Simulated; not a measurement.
W wire along [111], 4 atoms a period, Pt in place of one W: transmission against energy.

Computed with an electronic-structure code: DFT PBE, plane waves, PAW; transmission of a junction in a wire. Run with cutoff 350 eV, 1×1×4 k-mesh, Fermi-Dirac occupations, smearing width 0.05 eV, defect Pt in place of one W, PAW set soft 2. The program's warnings: cutoff below recommended and xc potential rough in thin density. The program calls the step of the lead's Hamiltonian too large. The largest term of its error estimate for the conductance is 36 %. Spin-orbit coupling is left out.

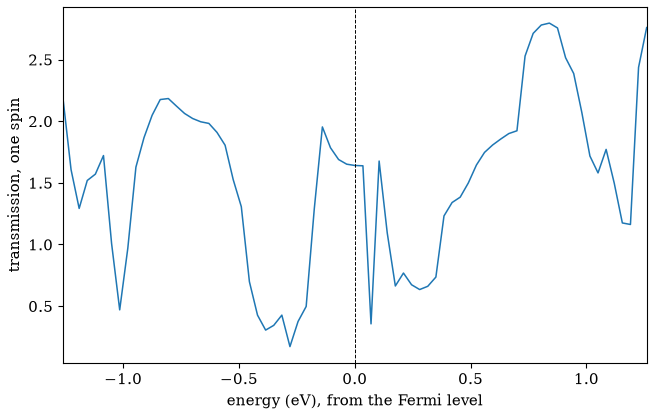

Transmission, one spin, plotted against energy.

Q: What does this show?

Each channel passes at most one electron wave, so a value between whole numbers means that at least one channel is partly reflected. The transmission at the Fermi level comes to 1.64.

Cost of the run (SCF, transmission and DOS, PBE, PtW35, 36 atoms, k-mesh 1×1×4, cutoff 350 eV): 12 min of wall time on 4 threads of Arm Neoverse V1, shared host.

[Hosts, paths, dates, database ids (printed as entryN), source tags and the programs' standing remarks are cut or masked in the printed files.]
